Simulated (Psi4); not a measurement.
# C2H7Si (SMILES C[SiH]C): U-wB97X/6-311+G(d,p)

What is the vertical ionisation energy of C2H7Si at U-wB97X/6-311+G**? 

Program for the calculation: Psi4 1.11.

2 further runs of the same task are left out: 2 set aside as unsound or not needed.

### Step 1. The structure to begin with

C2H7Si: 10 atoms, total charge 0, spin state doublet. SMILES: `C[SiH]C`. The coordinates come from a PBE0-D4/def2-TZVP relaxation.

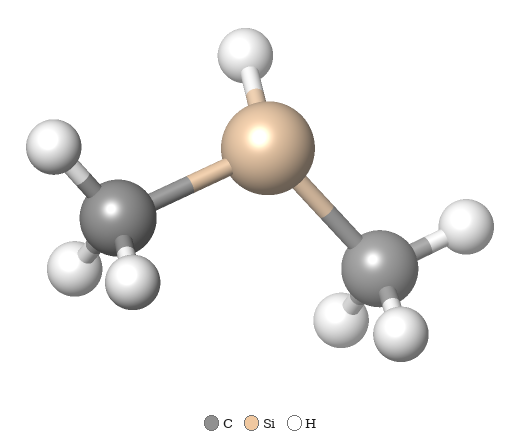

Viewed from a chosen angle; carbon grey, silicon light orange, hydrogen white.

### Step 2. Energy and forces at U-wB97X/6-311+G(d,p)

calc.in

```
memory 1600 mb

molecule {
  0 2
  C     -1.065300     0.729000    -0.876200
  Si     0.579500     0.676400     0.026300
  C      0.745000    -0.863300     1.086800
  H     -1.173700    -0.143700    -1.529000
  H     -1.145400     1.625300    -1.494500
  H     -1.899100     0.727900    -0.170400
  H      1.707100     0.752000    -0.952200
  H     -0.043500    -0.905000     1.841800
  H      1.708100    -0.884600     1.600600
  H      0.670300    -1.765000     0.469600
  symmetry c1
}

set {
  basis                6-311+G**
  reference            uks
  puream               true
  e_convergence        1e-09
  d_convergence        1e-08
  scf_type             pk
  dft_radial_points    99
  dft_spherical_points 590
  maxiter              100
}

e_tot, wfn = gradient('wb97x', return_wfn=True)
oeprop(wfn, 'WIBERG_LOWDIN_INDICES', 'LOWDIN_CHARGES', 'MULLIKEN_CHARGES')
```

The run is started by

```bash
$ psi4 -i calc.in -o calc.out -n 1
```

calc.out:

```text
[...]
  Running in c1 symmetry.
[...]
  Nuclear repulsion =  105.428084828156145
[...]
  Multiplicity = 2
[...]
  Nalpha       = 17
  Nbeta        = 16
[...]
    Number of basis functions: 116
[...]
   @UKS iter   1:  -369.62349073232940   -5.14085e-01   6.33466e-03 DIIS/ADIIS
[...]
   @UKS iter  12:  -369.88040396909065   -4.71800e-12   6.19373e-09 DIIS
[...]
   @S^2 Observed:                7.516097435E-01
[...]
    Orbital Energies [Eh]
    ---------------------
    Alpha Occupied:
       1A    -66.093206     2A    -10.240704     3A    -10.240696
       4A     -5.363611     5A     -3.722982     6A     -3.718291
       7A     -3.717849     8A     -0.843168     9A     -0.815179
      10A     -0.605859    11A     -0.527554    12A     -0.525431
      13A     -0.506835    14A     -0.505774    15A     -0.423529
      16A     -0.417570    17A     -0.281854
    Alpha Virtual:
      18A      0.058855    19A      0.071224    20A      0.081869
      21A      0.088193    22A      0.119685    23A      0.122393
      24A      0.127461    25A      0.132844    26A      0.141994
[...]
  @UKS Final Energy:  -369.88040396909065
   => Energetics <=
    Nuclear Repulsion Energy =            105.4280848281561447
    One-Electron Energy =                -717.2789060793147655
    Two-Electron Energy =                 266.7486858649430133
    DFT Exchange-Correlation Energy =     -24.7782685828750218
    Empirical Dispersion Energy =           0.0000000000000000
    VV10 Nonlocal Energy =                  0.0000000000000000
    Total Energy =                       -369.8804039690906507
[...]
 Multipole Moments:
 ------------------------------------------------------------------------------------
     Multipole            Electronic (a.u.)      Nuclear  (a.u.)        Total (a.u.)
 ------------------------------------------------------------------------------------
 L = 1.  Multiply by 2.5417464519 to convert [e a0] to [Debye]
 Dipole X            :          1.2893136           -1.5123189           -0.2230053
 Dipole Y            :          2.1835455           -2.4054871           -0.2219416
 Dipole Z            :          0.5820876           -0.5565108            0.0255767
 Magnitude           :                                                    0.3156638
[...]
  -Total Gradient:
     Atom            X                  Y                   Z
    ------   -----------------  -----------------  -----------------
       1        0.000627457596    -0.000020757021     0.000113155929
       2       -0.001876562528    -0.001535906389     0.000469599389
       3        0.000147452494     0.000449486317    -0.000450844979
       4        0.000197823173     0.000350302299     0.000382252411
       5        0.000433379225    -0.000341618668     0.000436338668
       6        0.000703657858    -0.000040914265    -0.000026257226
       7        0.000029600564    -0.000001321469    -0.000026175951
       8        0.000196727967     0.000385092831    -0.000523267303
       9       -0.000400743803     0.000374678909    -0.000458158667
      10       -0.000004991772     0.000515370546     0.000143197655
[...]
  Mulliken Charges: (a.u.)
   Center  Symbol    Alpha    Beta     Spin     Total
       1     C     3.31873  3.35900 -0.04027 -0.67774
       2    SI     7.25643  6.24122  1.01521  0.50235
       3     C     3.31874  3.35901 -0.04026 -0.67775
       4     H     0.43018  0.40680  0.02338  0.16302
       5     H     0.41712  0.41719 -0.00007  0.16569
       6     H     0.41874  0.41881 -0.00007  0.16246
       7     H     0.57401  0.55518  0.01883 -0.12919
       8     H     0.41874  0.41882 -0.00008  0.16244
       9     H     0.41712  0.41718 -0.00006  0.16570
      10     H     0.43018  0.40680  0.02338  0.16303
[...]
```

Wall time 44 s (1 thread of Intel Xeon 6975P-C (Granite Rapids), shared host); peak memory 0.89 GiB.

### Step 3. The singlet cation

job.py

```python
import psi4

psi4.set_memory('1600 MB')
psi4.set_num_threads(1)
psi4.set_output_file('psi4.out', False)

mol = psi4.geometry("""
1 1
C     -1.065300     0.729000    -0.876200
Si     0.579500     0.676400     0.026300
C      0.745000    -0.863300     1.086800
H     -1.173700    -0.143700    -1.529000
H     -1.145400     1.625300    -1.494500
H     -1.899100     0.727900    -0.170400
H      1.707100     0.752000    -0.952200
H     -0.043500    -0.905000     1.841800
H      1.708100    -0.884600     1.600600
H      0.670300    -1.765000     0.469600
units angstrom
symmetry c1
no_reorient
no_com
""")

psi4.set_options({
    'puream': True,
    'e_convergence': 1e-09,
    'd_convergence': 1e-08,
    'scf_type': 'pk',
    'dft_radial_points': 99,
    'dft_spherical_points': 590,
})

e = psi4.gradient("wb97x/6-311+G**", molecule=mol)
print('gradient / Eh bohr^-1')
print(e.np.round(6))
for k, v in sorted(psi4.core.scalar_variables().items()):
    print(f'{k:45s} {v:18.10f}')
```

The run is started by

```bash
$ python job.py
```

psi4.out:

```text
[...]
  Running in c1 symmetry.
[...]
  Nuclear repulsion =  105.428084828156145
[...]
  Multiplicity = 1
[...]
  Nalpha       = 16
  Nbeta        = 16
[...]
    Number of basis functions: 116
[...]
   @RKS iter   1:  -369.36541047946616   -2.56004e-01   5.92191e-03 DIIS/ADIIS
[...]
   @RKS iter  12:  -369.59849022192321   -5.40012e-12   4.70064e-09 DIIS
[...]
    Orbital Energies [Eh]
    ---------------------
    Doubly Occupied:
       1A    -66.397610     2A    -10.454958     3A    -10.454948
       4A     -5.663671     5A     -4.026861     6A     -4.015352
       7A     -4.014692     8A     -1.057505     9A     -1.023178
      10A     -0.831269    11A     -0.733675    12A     -0.728480
      13A     -0.709386    14A     -0.707393    15A     -0.650568
      16A     -0.637991
[...]
  @RKS Final Energy:  -369.59849022192321
   => Energetics <=
    Nuclear Repulsion Energy =            105.4280848281561447
    One-Electron Energy =                -709.3040388399067524
    Two-Electron Energy =                 258.9238701232582116
    DFT Exchange-Correlation Energy =     -24.6464063334307575
    Empirical Dispersion Energy =           0.0000000000000000
    VV10 Nonlocal Energy =                  0.0000000000000000
    Total Energy =                       -369.5984902219232140
[...]
 Multipole Moments:
 ------------------------------------------------------------------------------------
     Multipole            Electronic (a.u.)      Nuclear  (a.u.)        Total (a.u.)
 ------------------------------------------------------------------------------------
 L = 1.  Multiply by 2.5417464519 to convert [e a0] to [Debye]
 Dipole X            :        -10.7754219           11.3667026            0.5912808
 Dipole Y            :        -14.2684152           15.2514126            0.9829974
 Dipole Z            :         -2.3664265            2.6412702            0.2748437
 Magnitude           :                                                    1.1795914
[...]
  -Total Gradient:
     Atom            X                  Y                   Z
    ------   -----------------  -----------------  -----------------
       1       -0.001179859183    -0.031082243813    -0.020530901062
       2        0.013405573491     0.072559941642     0.046474681841
       3       -0.003764145982    -0.028743903904    -0.023398247454
       4       -0.010430413188     0.005000585705    -0.002184462075
       5        0.002202227775     0.000521871807     0.002000774262
       6        0.002170946344     0.000883522847     0.001495445571
       7       -0.003262985859    -0.019309310531    -0.012650370527
       8        0.000099765131     0.002678697974    -0.000693494257
       9       -0.000468472223     0.002855948186    -0.000883636453
      10        0.001225078096    -0.005273437666     0.010447015987
[...]
```

The script printed:

```text
gradient / Eh bohr^-1
[[-0.00118  -0.031082 -0.020531]
 [ 0.013406  0.07256   0.046475]
 [-0.003764 -0.028744 -0.023398]
 [-0.01043   0.005001 -0.002184]
 [ 0.002202  0.000522  0.002001]
 [ 0.002171  0.000884  0.001495]
 [-0.003263 -0.019309 -0.01265 ]
 [ 0.0001    0.002679 -0.000693]
 [-0.000468  0.002856 -0.000884]
 [ 0.001225 -0.005273  0.010447]]
CURRENT ENERGY                                   -369.5984902219
CURRENT REFERENCE ENERGY                         -369.5984902219
DD SOLVATION ENERGY                                 0.0000000000
DFT FUNCTIONAL TOTAL ENERGY                      -369.5984902219
DFT TOTAL ENERGY                                 -369.5984902219
DFT VV10 ENERGY                                     0.0000000000
DFT XC ENERGY                                     -24.6464063334
GRID ELECTRONS ALPHA                               16.0000009415
GRID ELECTRONS BETA                                16.0000009415
GRID ELECTRONS TOTAL                               32.0000018830
NUCLEAR REPULSION ENERGY                          105.4280848282
ONE-ELECTRON ENERGY                              -709.3040388399
PCM POLARIZATION ENERGY                             0.0000000000
PE ENERGY                                           0.0000000000
SCF ITERATION ENERGY                             -369.5984902219
SCF ITERATIONS                                     12.0000000000
SCF TOTAL ENERGY                                 -369.5984902219
TWO-ELECTRON ENERGY                               258.9238701233
XC GRID RADIAL POINTS                              99.0000000000
XC GRID SPHERICAL POINTS                          590.0000000000
XC GRID TOTAL POINTS                           556968.0000000000
```

Wall time 32 s (1 thread of Intel Xeon 6975P-C (Granite Rapids), shared host); peak memory 0.88 GiB.

### Step 4. Summary of results

At U-wB97X/6-311+G**:

| quantity | value |
| --- | --- |
| doublet C2H7Si: total energy | -369.88040 Eh |
| doublet C2H7Si: dipole moment | 0.80 D |
| doublet C2H7Si: HOMO energy (highest over α and β) | -7.67 eV |
| doublet C2H7Si: LUMO energy (lowest over α and β) | -0.43 eV |
| doublet C2H7Si: ⟨S²⟩ | 0.752 |
| doublet C2H7Si: largest force on an atom | 0.127 eV/Å |
| singlet cation: total energy | -369.59849 Eh |
| singlet cation: HOMO energy | -17.36 eV |
| singlet cation: LUMO energy | -7.56 eV |
| singlet cation: HOMO–LUMO gap | 9.80 eV |
| singlet cation: largest force on an atom | 4.484 eV/Å |
| vertical ionisation energy (to the singlet cation) | 7.671 eV |

What this shows: The vertical ionisation energy comes to 7.67 eV (740 kJ/mol). Only the singlet of the ionised species was computed; a triplet could lie lower. Mulliken charges (doublet C2H7Si) run from -0.68 on C3 to +0.50 on Si2; in a basis this large or diffuse they mean little.
